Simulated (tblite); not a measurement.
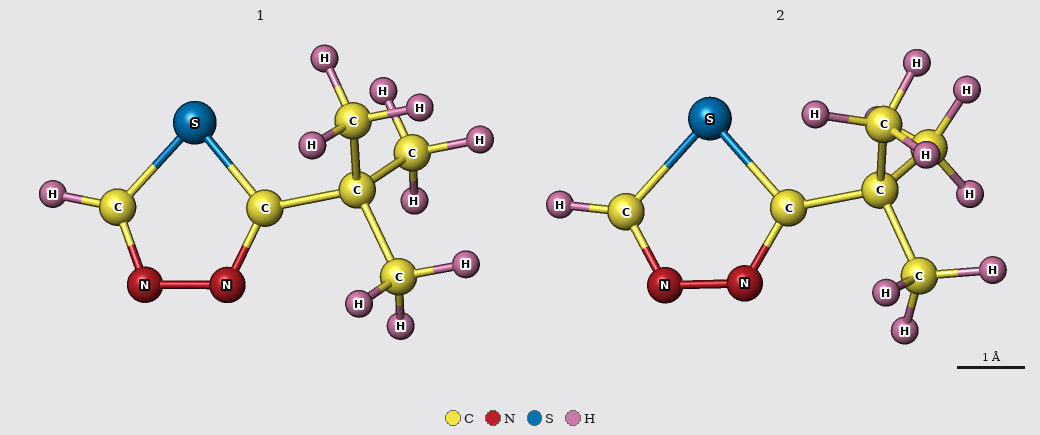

Two geometries of C6H10N2S, drawn at one scale. One is the start of a relaxation, the other its converged end. Style: ball-and-stick. Shown at a tilt.

Method: GFN2-xTB geometry optimisation, gas phase in tblite 0.8.0. 

Which of the two is the end point?

Structure 1 is the relaxed one. The largest move after the best rigid fit is that of an H atom, 1.09 Å. Largest moves by element: H 1.09 Å, C 0.19 Å, S 0.11 Å, N 0.05 Å. Among the contacts that change: C–S 1.896 → 1.735 Å, C–S 1.911 → 1.763 Å, N–N 1.277 → 1.325 Å, C–C 1.484 → 1.530 Å. Among the angles between lasting bonds that change: N–C–S 106.3° → 114.2°, N–N–C 120.6° → 113.5°, N–C–S 106.1° → 112.4°. Among other motions, torsion angles change about C–C by about 50°, C–C by about 40°. The energy falls by 1.338 eV in 84 geometry steps. Cost: 0.67 s on 1 thread of Arm Neoverse V1 (shared host).
